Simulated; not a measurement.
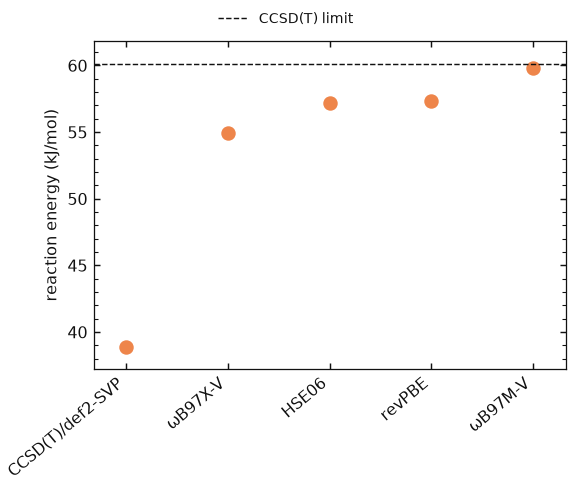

Electronic reaction energy of C₄H₁₁Al (C[CH2][AlH][CH2]C) + AlNH₄ ([NH2][AlH2]) → C₂H₈AlN (CC[NH][AlH2]) + C₂H₇Al (C[CH2][AlH2]) (SMILES in brackets) at several levels (functionals in def2-TZVPP unless a basis is named), isolated molecules at PBE0-D4 triple-zeta geometries, minima by their frequencies, no zero-point or thermal terms. The line is frozen-core CCSD(T) at the basis limit (MP2 extrapolated from triple and quadruple zeta, plus CCSD(T) less MP2 in a smaller set). No dispersion term is added to HSE06 and revPBE. The distance of CCSD(T)/def2-SVP to the limit includes basis error.

**Which level comes closest to the line (CCSD(T) limit), and which misses most?**

Closest ωB97M-V (59.8 kJ/mol), against 60.1 kJ/mol; farthest CCSD(T)/def2-SVP (38.9 kJ/mol).

**What range do the values span, the line included?**

From 38.9 kJ/mol (CCSD(T)/def2-SVP) to 60.1 kJ/mol (CCSD(T) limit).

Known limits of this run: one conformer of each flexible molecule.
